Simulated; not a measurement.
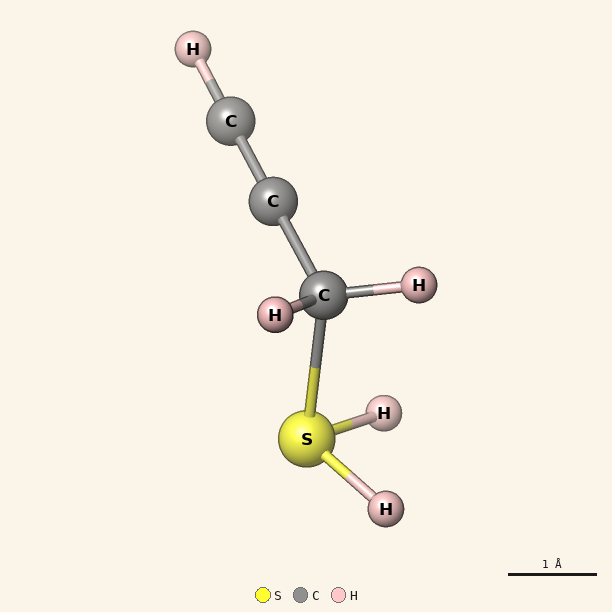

Depth is shown by fading: the farther an atom, the more it takes the colour of the background. The species has charge +1 and is a spin singlet. Computed geometry: PBE-D4/def2-SVP optimisation. No frequency run is at hand to confirm it as a minimum. Masses are those of the most abundant isotopes; constants are for the rigid equilibrium geometry.

Q: Classify the rotor and give the rotational constants (cm⁻¹).

A: An asymmetric top (C1): A = 0.642, B = 0.0991, C = 0.0889 cm⁻¹. Ray's parameter κ is −0.96, close to the prolate limit.

The calculation behind this (9 atoms in its input) needed 15 s (wall time) on 2 threads of Intel Xeon 6975P-C. The host was shared, so the time is rough. The program was a development build.
